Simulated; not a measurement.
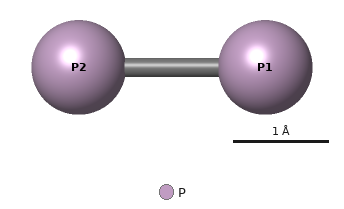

Fig. 1: The input geometry (ball-and-stick view, seen on its broad side; atoms are numbered from 1 in the order of the input). Bond lengths as drawn: P–P 1.96 Å.

**P2 (charge −1): single-point calculation**

- system: P2, charge −1, multiplicity 2
- method: UKS LDA/def2-TZVPPD

The geometry comes from this level: PBE0-D4/def2-TZVPPD.

### The input
```yaml
crystal:
  periodic: [false, false, false]
  atoms:
    - { symbol: P, position_ang: [0.0, 0.0, -0.02197776] }
    - { symbol: P, position_ang: [0.0, 0.0, 1.94292776] }
magnetization:
  spin_polarized: true
  initial_magnetization: 1
total_charge: -1
basis:
  gaussian: { orbitals: def2-TZVPPD.json }
hamiltonian:
  xc: lda
```

Machine: 2 threads of Intel Xeon @ 2.50GHz (Skylake/Cascade Lake), 12 GiB of memory available, shared host.

Run as:
```bash
dft run input.yaml --threads 2 --pin off --max-ram 5120MiB --backend cpu --events-out ev --progress --plain --runs-dir out
```

### Log
```
Engine: dft, x86_64-unknown-linux-gnu
Functional definition: SPW92
  exchange = slater_x
  correlation = pw_c
632 factors; their error is unknown
mean field evaluation 1: about -18509.6539 eV, gradient 6.1e0 eV
mean field evaluation 2: about -18509.6168 eV, gradient 5.1e0 eV
mean field evaluation 4: about -18509.7035 eV, gradient 2.2e0 eV
mean field evaluation 8: about -18509.6872 eV, gradient 2.7e0 eV
mean field evaluation 16: about -18509.7146 eV, gradient 1.4e-5 eV
mean field -18509.71455839 eV, -680.2194636857 hartree, gradient 1.4e-5 eV, S^2 0.751296; 1 other end points of the search recorded, 0 dependent functions left out
reference -18509.71458408 eV, -680.2194646299 hartree; 16, 15 occupied and 80, 81 virtual orbitals, 632 factors
Total energy: -18509.71458408 eV, -680.2194646299 hartree
```

### Summary

```tsv
quantity	value
outcome	converged
total energy	−18509.7146 eV
⟨S²⟩	0.751
SCF solution under orbital rotations	stable
wall time	1 s (CPU time 1.9 s)
peak memory	0.15 GiB
```
